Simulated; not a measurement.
## Single-point calculation, with input and output: InNH4 (charge +1)

- system: InNH4, charge +1, multiplicity 2
- method: PBE/def2-SVP, UKS, core potentials def2-SVP

The geometry was optimised with PBE/def2-SVP.

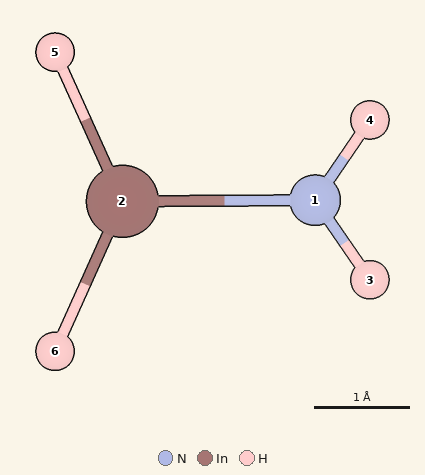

The structure (ball-and-stick view, seen on its broad side; atoms are numbered from 1 in the order of the input). Sticks mark near contacts.

**Input**
```yaml
crystal:
  periodic: [false, false, false]
  atoms:
    - {symbol: "N", position_ang: [-0.091664, -1.068151, 0.037772]}
    - {symbol: In, position_ang: [0.097691, 0.958309, -0.049196]}
    - {symbol: H, position_ang: [-0.607029, -1.570456, 0.763611]}
    - {symbol: H, position_ang: [0.316310, -1.716894, -0.638573]}
    - {symbol: H, position_ang: [1.027505, 1.529502, -1.393058]}
    - {symbol: H, position_ang: [-0.700713, 1.803690, 1.233244]}
basis:
  gaussian:
    orbitals: def2-SVP
hamiltonian:
  xc: pbe
magnetization:
  spin_polarized: true
  initial_magnetization: 1
total_charge: 1
```

Run on 1 thread of Arm Neoverse V2, 24 GiB of memory available, shared host.

Command:
```bash
dft run job.yaml --threads 1 --pin off --max-ram 3480MiB --events-out events.jsonl --progress --plain --runs-dir runs
```

**What the program printed**
```
Functional definition: PBE
  name "PBE"
  parameter kappa = 0.804
  parameter beta = 0.06672455060314922
  exchange = pbe_x(kappa = kappa, mu = beta*pi^2/3)
  correlation = pbe_c(beta = beta)
720 factors; their error is unknown
mean field evaluation 1: about -6691.1156 eV, gradient 7.2e1 eV
mean field evaluation 2: about -6501.1368 eV, gradient 1.2e2 eV
mean field evaluation 4: about -6713.9041 eV, gradient 1.5e1 eV
mean field evaluation 8: about -6715.9643 eV, gradient 3.3e0 eV
mean field evaluation 16: about -6716.0675 eV, gradient 7.8e-1 eV
mean field evaluation 32: about -6716.0527 eV, gradient 1.2e-4 eV
mean field -6716.05295929 eV, -246.8103939496 hartree, gradient 2.5e-5 eV, S^2 0.754249; 4 other end points of the search recorded, 0 dependent functions left out
reference -6716.05300246 eV, -246.8103955361 hartree; 16, 15 occupied and 44, 45 virtual orbitals, 720 factors
Total energy: -6716.05300246 eV, -246.8103955361 hartree
```

**Key numbers**

```json
{"quantity": "outcome", "value": "converged"}
{"quantity": "total energy", "value": "−246.810396 hartree"}
{"quantity": "basis functions", "value": "60"}
{"quantity": "⟨S²⟩", "value": "0.754"}
{"quantity": "SCF solution under orbital rotations", "value": "stable"}
{"quantity": "wall time", "value": "4.8 s"}
{"quantity": "peak memory", "value": "0.12 GiB"}
```
